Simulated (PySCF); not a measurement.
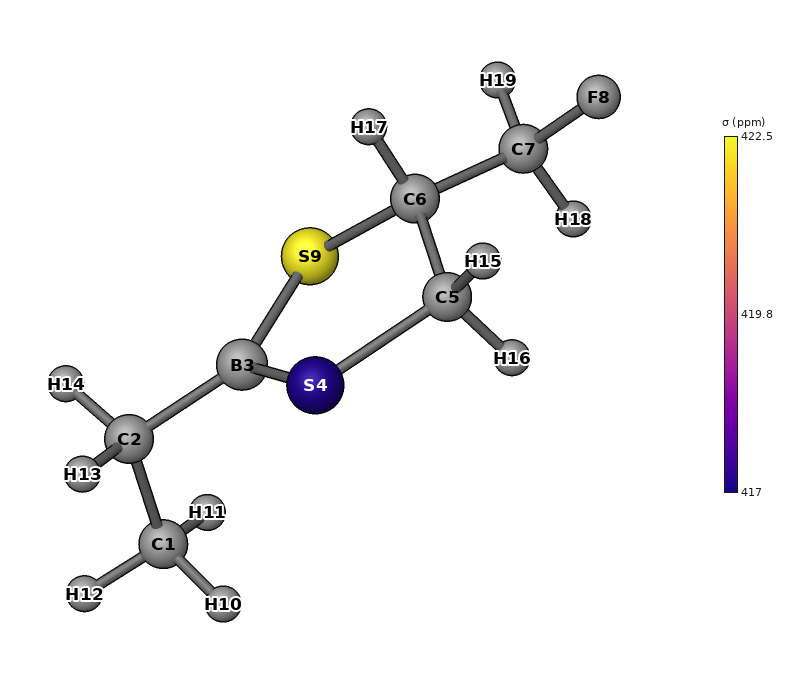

Atoms are coloured by their isotropic NMR shieldings (S only, the others grey). The computed structure is the end point of a GFN2-xTB optimisation. No frequency run is at hand to confirm it as a minimum. Properties computed with GIAO PBE0/pcSseg-1 NMR shielding, non-relativistic, gas phase (PySCF 2.14.0).

Give the isotropic NMR shieldings of the S atoms atom by atom.

| atom | σ (ppm) |
| --- | --- |
| S4 | 417.2 |
| S9 | 422.3 |

The geometry is semi-empirical. Around B such bond lengths and angles can be off by a tenth of an ångström or more and by several degrees, and values that hang on the shape move with them.

Timing: the PBE0/pcSseg-1 NMR shielding run behind this (19 atoms in its input) needed 44 s on one thread of Arm Neoverse V2, with a peak memory of 1 GiB. The host was shared, so the time is rough.
